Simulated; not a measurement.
Energy and gradient calculation, with input and output: CH$_{3}$ClZn

System: CH$_{3}$ClZn, SMILES [CH3][Zn][Cl].
Method: B3LYP/6-31G*, RKS.

The geometry comes from this level: PBE0-D4/def2-TZVP. Figures and captions count atoms from 1; the log counts them from 0 in places.

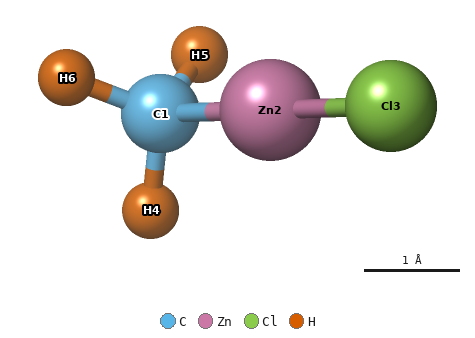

*The input geometry (ball-and-stick view, seen at a tilt; atoms are numbered from 1 in the order of the input). Sticks mark near contacts.*

Bond lengths as drawn: Cl–Zn 2.11 Å, C–H 1.09 Å and C–Zn 1.92 Å.

### The input
```yaml
crystal:
  periodic: [false, false, false]
  atoms:
    - symbol: C
      position_ang: [-0.475100, 0.477300, -0.425100]
    - symbol: Zn
      position_ang: [0.680100, -0.692100, 0.575800]
    - symbol: Cl
      position_ang: [1.945900, -1.973100, 1.671100]
    - symbol: H
      position_ang: [-1.363700, -0.061200, -0.758700]
    - symbol: H
      position_ang: [0.045700, 0.865500, -1.302100]
    - symbol: H
      position_ang: [-0.790600, 1.319600, 0.192800]
basis:
  gaussian:
    orbitals: "6-31G*"
hamiltonian:
  xc: {name: B3LYP}
accuracy: high
output: {forces: true, orbitals: {seedname: orbitals}}
```

Command:
```bash
dft run job.yaml --threads 1 --pin off --max-ram 2610MiB --events-out events.jsonl --progress --plain --runs-dir runs
```

### The program's output
```
Functional definition: B3LYP
  name "B3LYP"
  parameter a0 = 0.2
  parameter ax = 0.72
  parameter ac = 0.81
  exchange = (1 - a0 - ax)*slater_x + ax*b88_x + a0*exact_x
  correlation = (1 - ac)*vwn_rpa_c + ac*lyp_c
1475 factors; integrals over basis functions are off by at most 6.7e-9 eV
mean field evaluation 1: about -62015.7194 eV, gradient 5.8e1 eV
mean field evaluation 2: about -62008.6572 eV, gradient 8.2e1 eV
mean field evaluation 4: about -62022.3759 eV, gradient 3.2e0 eV
mean field evaluation 8: about -62022.4684 eV, gradient 2.1e-1 eV
mean field evaluation 16: about -62022.4685 eV, gradient 7.0e-6 eV
mean field -62022.46849816 eV, -2279.2836769684 hartree, gradient 9.1e-8 eV, S^2 0.000000; 0 other end points of the search recorded, 0 dependent functions left out
the calculation of the forces begins
reference -62022.46853482 eV, -2279.2836783157 hartree; 28, 28 occupied and 48, 48 virtual orbitals, 1475 factors
Total energy: -62022.46853482 eV, -2279.2836783157 hartree
Atom 0 at    -0.475100     0.477300    -0.425100 Å, force     0.351137    -0.353285     0.299744 eV/Å
Atom 1 at     0.680100    -0.692100     0.575800 Å, force    -0.216677     0.219288    -0.187840 eV/Å
Atom 2 at     1.945900    -1.973100     1.671100 Å, force     0.035040    -0.035514     0.030572 eV/Å
Atom 3 at    -1.363700    -0.061200    -0.758700 Å, force    -0.106130    -0.001741    -0.058589 eV/Å
Atom 4 at     0.045700     0.865500    -1.302100 Å, force    -0.000425     0.067715    -0.098156 eV/Å
Atom 5 at    -0.790600     1.319600     0.192800 Å, force    -0.062944     0.103537     0.014269 eV/Å
Dipole moment:    -0.348670     0.352851    -0.301634 e Å
```

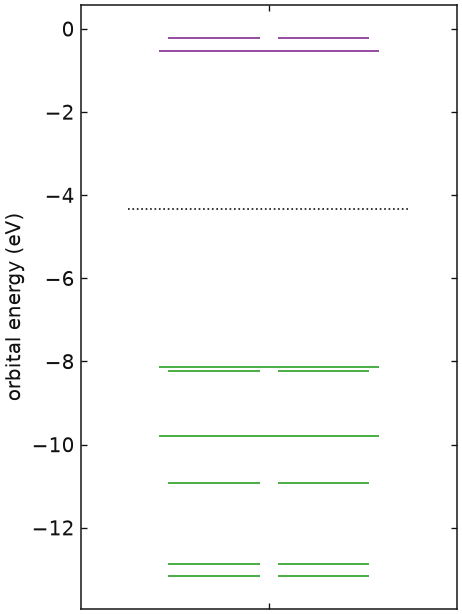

*Orbital energies near the frontier; the dotted line parts filled from empty levels, and levels within 0.02 eV of each other stand side by side.*

Highest filled −8.12 eV, lowest empty −0.52 eV, 7.60 eV apart.

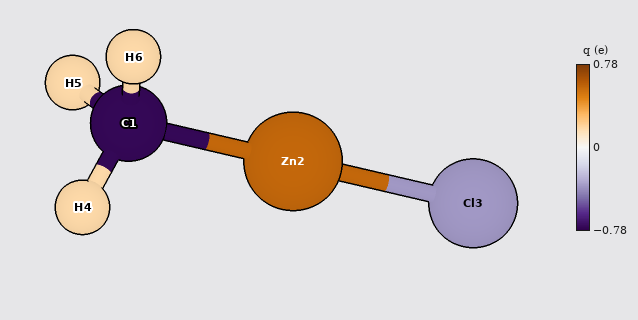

*Mulliken charges, as the colour of each atom (ball-and-stick view, seen at a tilt; atoms are numbered from 1 in the order of the input).*

By element: C −0.75, Zn +0.57, Cl −0.36 and H +0.18 e.

### Results in brief

```json
{"quantity": "outcome", "value": "converged"}
{"quantity": "total energy", "value": "−2279.283678 hartree"}
{"quantity": "basis functions", "value": "76"}
{"quantity": "largest force", "value": "0.581 eV/Å"}
{"quantity": "SCF solution under orbital rotations", "value": "stable"}
{"quantity": "HOMO", "value": "−8.12 eV"}
{"quantity": "LUMO", "value": "−0.52 eV"}
{"quantity": "dipole moment", "value": "2.79 D"}
{"quantity": "hardware", "value": "1 thread of Arm Neoverse V1, 24 GiB of memory available, shared host"}
{"quantity": "wall time", "value": "11 s"}
{"quantity": "peak memory", "value": "0.23 GiB"}
```
